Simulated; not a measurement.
H₅NSSi···CH₄

Input

```
crystal:
  periodic: [false, false, false]
  atoms:
    - { symbol: Si, position_ang: [-0.178541, -0.808566, 0.379427] }
    - { symbol: S, position_ang: [1.644174, -0.12028, 1.32475] }
    - { symbol: H, position_ang: [0.27898, -1.271681, -0.939832] }
    - { symbol: H, position_ang: [-1.148111, 0.301327, 0.364303] }
    - { symbol: "N", position_ang: [-0.97572, -2.137112, 1.124906] }
    - { symbol: H, position_ang: [0.999861, 1.318019, -0.826505] }
    - { symbol: C, position_ang: [0.280238, 1.709895, -1.528781] }
    - { symbol: H, position_ang: [1.077529, 0.49755, 2.36585] }
    - { symbol: H, position_ang: [-0.554276, -3.046901, 1.118514] }
    - { symbol: H, position_ang: [-1.543925, -2.010722, 1.940359] }
    - { symbol: H, position_ang: [-0.434991, 2.344909, -1.006608] }
    - { symbol: H, position_ang: [0.804272, 2.312547, -2.273028] }
    - { symbol: H, position_ang: [-0.249489, 0.911016, -2.043256] }
magnetization:
  spin_polarized: true
basis:
  gaussian: { orbitals: def2-SVP }
hamiltonian:
  xc: hf
relax:
  f_tol: 0.03
  max_steps: 50
output:
  orbitals: {}
```

Command:

```sh
dft run input.yaml --threads 2 --pin off --max-ram 3072MiB --backend cpu --events-out ev --progress --plain --runs-dir out
```

The fields are those of the relaxed geometry.

The calculation used UHF/def2-SVP.

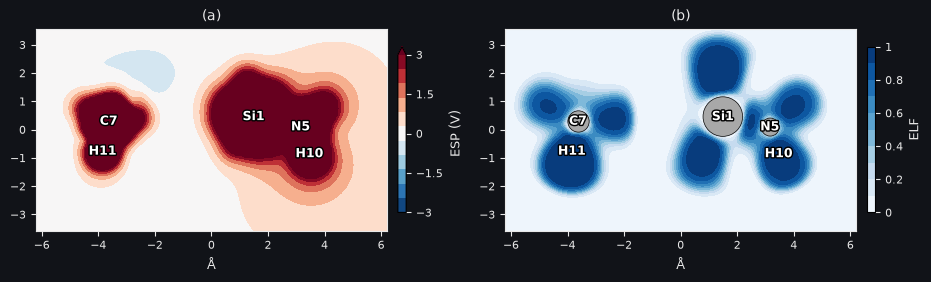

Figure 1. (a) molecular electrostatic potential; (b) ELF on the plane of atoms Si1, N5 and H10. Grey discs cover the atomic cores in the ELF map.

What does the map show?

Answer.
- The section cuts through Si, N, C and H sites.
- Si–N (1.72 Å): the ELF peaks at about 0.95 between the atoms, as expected for a shared but strongly polarised pair.
- N–H (1.00 Å): the ELF climbs to about 1 towards the hydrogen, as it does in any bond to H; an ordinary covalent bond to hydrogen.
- C–H (1.09 Å): the ELF climbs to about 1 towards the hydrogen: an ordinary covalent bond to hydrogen.
- Outside the dense part of the complex the potential is most negative (−0.4 V) near H6, which lies off the plane.

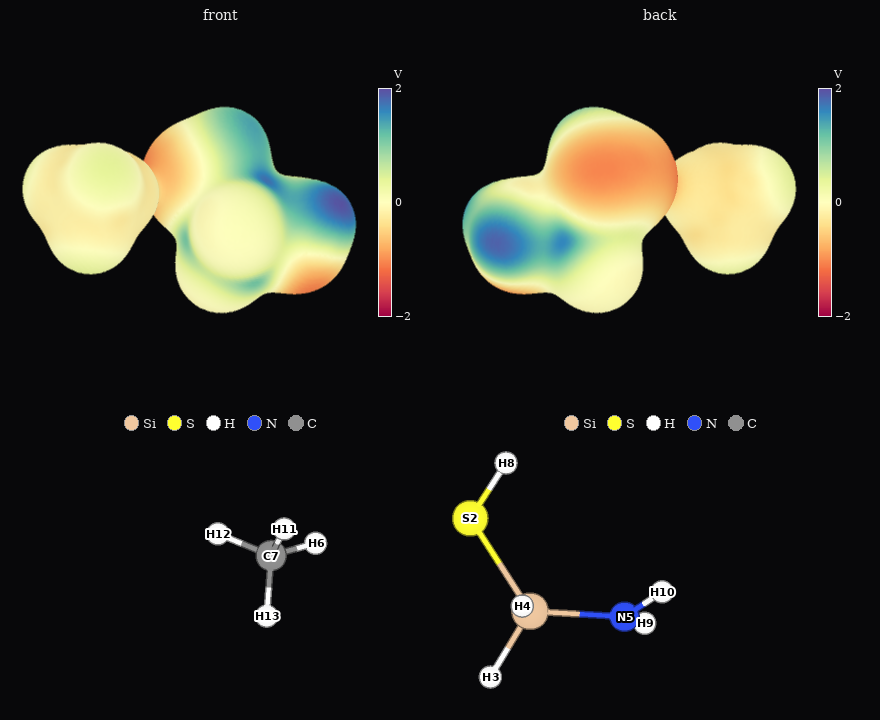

Figure 2. The electrostatic potential painted on the density surface at 0.002 e/bohr³, seen from the front and from behind; red is negative and blue positive. The bare structure is drawn below in the same view.

Which sites attract a positive test charge, and which a negative one?

Answer. A positive charge is drawn to the negative regions and a negative charge to the positive ones. The most negative region (about −1.1 V, or −25 kcal/mol for a unit charge) lies over S2 and N5, the most positive (about +1.9 V, or +44 kcal/mol for a unit charge) over H9 and H10.

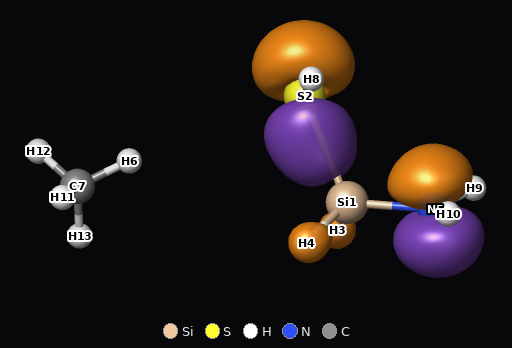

Figure 3. The HOMO−1 at ±0.15 Å⁻³ᐟ² (orange and purple are the two phases), seen at a tilt.

Describe this orbital and give its energy.

Answer. It lies mainly on S2 (about 40 %), N5 (about 35 %) and Si1 (about 15 %); largely a combination of lone pairs on S2 and N5. Its energy is −10.87 eV.

The run behind this (13 atoms in its input) needed 71 s on 2 threads of Intel Xeon at 2.7 GHz, with a peak memory of 0.3 GiB. The host was shared, so the time is rough. The program was a development build.
